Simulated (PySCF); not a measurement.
**C2H9ClGe2O (SMILES Cl[CH2][GeH2][O][CH2][GeH3]): density, localisation and related maps**

Input file:

```
{"job": {"kind": "uv", "xc": "PBE0", "basis": "def2-SVPD", "nstates": 8, "ntriplets": 3}, "charge": 0, "multiplicity": 1}
Cl    -0.994287     1.647044     1.302120
C     -2.165300     0.554021     0.522772
Ge    -1.294035    -0.130224    -1.138034
O     -0.053163    -1.268255    -0.689997
C      0.899791    -1.114932     0.344994
Ge     2.234288     0.332319     0.099869
H     -3.065052     1.132491     0.335905
H     -2.394953    -0.240449     1.230526
H     -2.145286    -1.027748    -1.985369
H     -0.705433     1.033776    -1.897554
H      1.440095    -2.066940     0.408025
H      0.399311    -0.973008     1.309460
H      1.633577     1.654538    -0.247535
H      3.005478     0.483239     1.372562
H      3.200555    -0.007882    -0.989658
```

Run with:

```sh
OMP_NUM_THREADS=1 python probes_run.py task.json out
```

Geometry: GFN2-xTB.

Method: PBE0/def2-SVPD, SCF density, gas phase in PySCF.

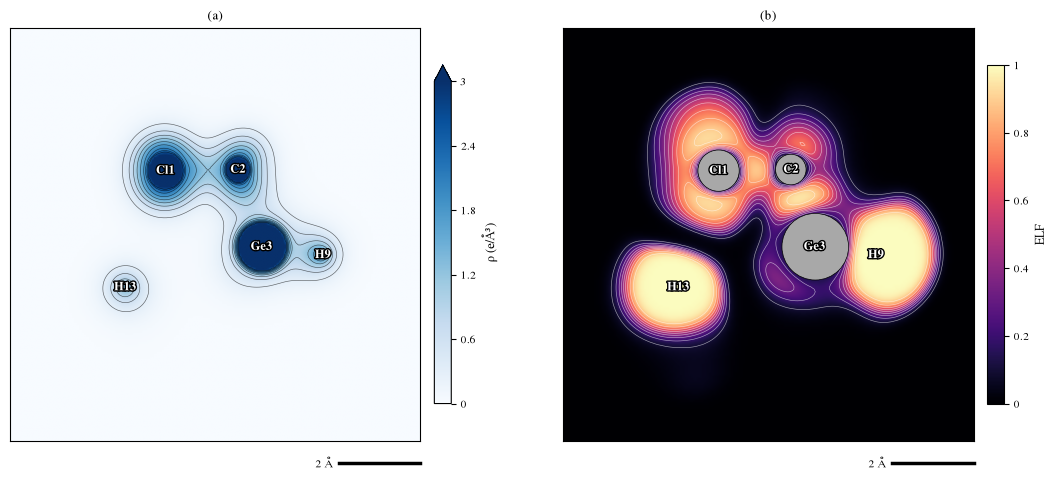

Figure 1. (a) electron density; (b) ELF on the plane of atoms Cl1, C2 and Ge3. Grey discs cover the atomic cores in the ELF map.

What do the fields say about this system?

Answer. Atoms in the plane: Cl, C, Ge and H. C–Cl (1.78 Å): the density is about 1.3 e/Å³ at the midpoint; the ELF peaks at about 0.90 between the atoms, as expected for a shared electron pair. C–Ge (2.00 Å): the density is about 0.84 e/Å³ at the midpoint; the ELF peaks at about 0.95 in the valence shell of C, 0.7 Å from its nucleus, and is about 0.75 at the midpoint. Ge–H (1.50 Å): ρ at the midpoint is about 1.1 e/Å³; the ELF climbs to about 1 towards the hydrogen. The ELF also peaks beside Cl1, away from the bonds: lone-pair regions.

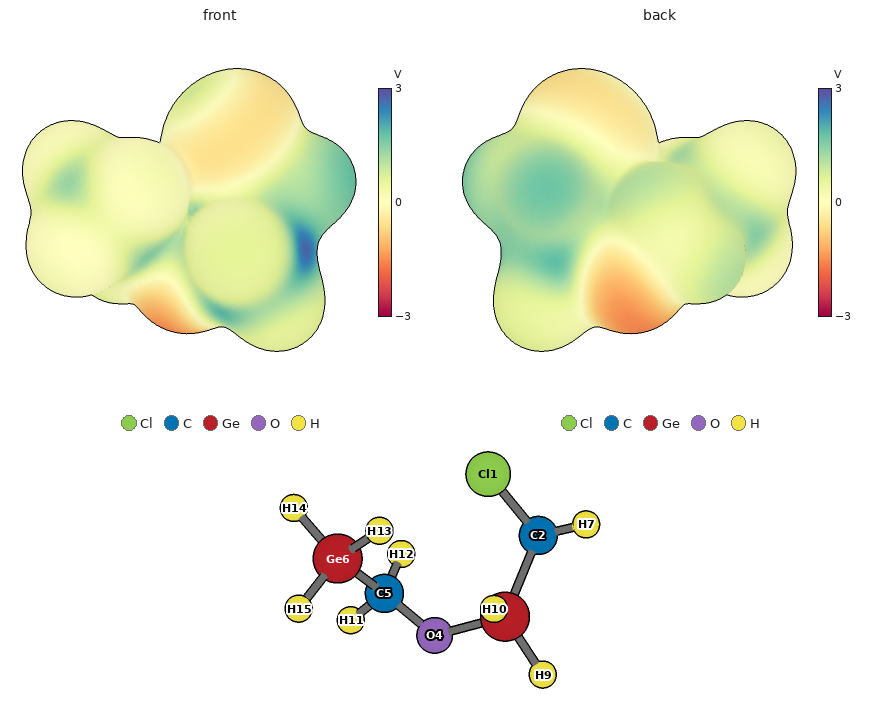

Figure 2. The electrostatic potential painted on the density surface at 0.004 e/bohr³, seen from the front and from behind; red is negative and blue positive. The bare structure is drawn below in the same view.

Which sites attract a positive test charge, and which a negative one?

Answer. A positive charge is drawn to the negative regions and a negative charge to the positive ones. The most negative region (about −1.5 V, or −35 kcal/mol for a unit charge) lies over O4, the most positive (about +2.4 V, or +55 kcal/mol for a unit charge) over Ge3. Cl1 shows a σ-hole: about +0.7 V, or +16 kcal/mol for a unit charge at the tip opposite its bond, against about −0.2 V on its flanks. O4 is a likely acceptor of a hydrogen bond.

Timing: the TDDFT PBE0/def2-SVPD run behind this (15 atoms in its input) took 2.3 min of wall time on one thread of Intel Xeon at 2.5 GHz, with a peak memory of 0.98 GiB. The host was shared with other jobs, which can slow a run.
